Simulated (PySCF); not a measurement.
# B2FH4N: the cost of one run

Programs: PySCF 2.14.0, with density-fitted response routines of our own. Each step states its level of theory. These are calculated values for one molecule in the gas phase, unless marked as measured. Atoms count from 0, in the outputs and in this text.

## Step 1: The molecule as given

8 atoms, charge 0, multiplicity 1; geometry from: GFN2-xTB. The atoms were then displaced at random by about 0.01 Å, so the start is not that level's minimum.

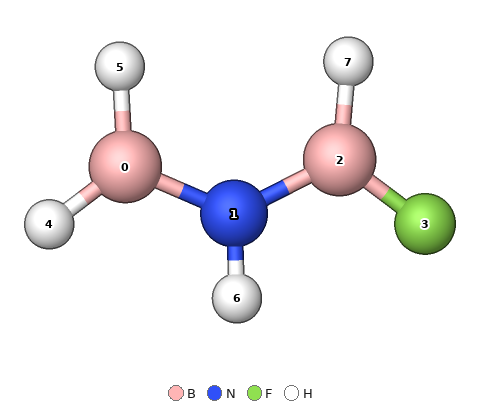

As it starts; boron pink, nitrogen blue, fluorine green, hydrogen white, atoms numbered; sticks join atoms by distance.

## Step 2: Relaxing the molecule at PBE0-D3(BJ)/def2-SVP

Job settings and geometry (Å):

```
{"job": {"xc": "PBE0", "basis": "def2-SVP", "d3": "d3bj", "grid": 1, "shake": 0.01, "kind": "geom"}, "charge": 0, "multiplicity": 1}
B      1.300690     0.260390    -0.048070
N      0.042890    -0.374860    -0.232310
B     -1.251200     0.015230     0.209140
F     -2.219040    -0.773890    -0.083970
H      2.246740    -0.191990    -0.517410
H      1.292070     1.293580     0.543120
H      0.070620    -1.242390    -0.748160
H     -1.427630     0.994790     0.825190
```

Started as:

```sh
> OMP_NUM_THREADS=1 python probes_run.py task.json out
```

One launch serves the whole session: the jobs run in the order shown.

Q: Estimate the wall time and peak memory of this first job on 1 thread of Arm Neoverse V2, shared host.

About 17 s, with a peak of 0.32 GiB.
